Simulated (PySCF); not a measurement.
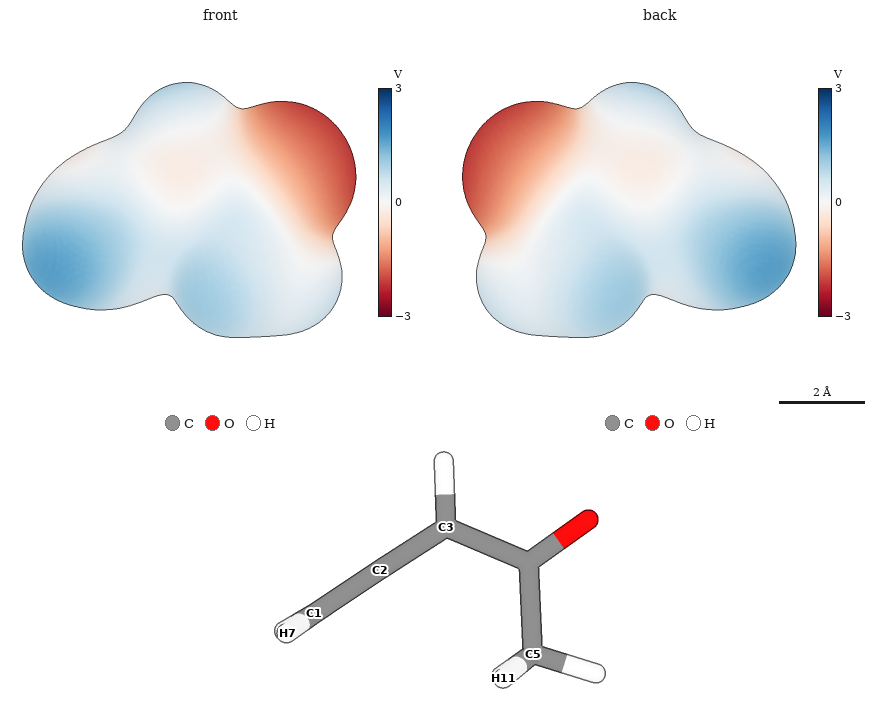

Figure. C5H6O. The molecular electrostatic potential painted on the density surface at 0.002 e/bohr³, seen from the front and from behind; red is negative and blue positive. The bare structure is drawn below in the same view.

Geometry: GFN2-xTB.

Level of theory: KT2/pcSseg-1, SCF density, in a water solvent model, non-relativistic (PySCF 2.14.0).

Input file:

```
{"job": {"xc": "KT2", "basis": "pcSseg-1", "solvent": "water", "kind": "nmr", "pop": true}, "charge": 0, "multiplicity": 1}
C      2.059056    -0.334349    -0.849120
C      1.066403    -0.678337    -0.099224
C      0.051882    -1.007815     0.651147
C     -1.189892    -0.216820     0.763862
C     -1.237456     1.044737    -0.062181
O     -2.100207    -0.571202     1.476019
H      2.863474     0.281215    -0.480080
H      2.135978    -0.659520    -1.874105
H      0.078031    -1.910935     1.246705
H     -1.119909     0.798554    -1.115056
H     -0.419888     1.702262     0.224459
H     -2.186274     1.551525     0.091547
```

Run with:

```sh
OMP_NUM_THREADS=1 python ens_run.py task.json out
```

Where is the surface potential most negative and most positive?

Answer. The most negative region (about −2.1 V) lies over O6, the most positive (about +1.6 V) over H7 and H8. O6 is a likely acceptor of a hydrogen bond.

What dipole moment does the calculation give?

Answer. Its dipole moment is 4.84 D.

Cost: the KT2/pcSseg-1 NMR shielding run behind this (12 atoms in its input) took 20 s (wall time) on one thread of Arm Neoverse N1, with a peak memory of 0.65 GiB. The host was shared with other jobs.
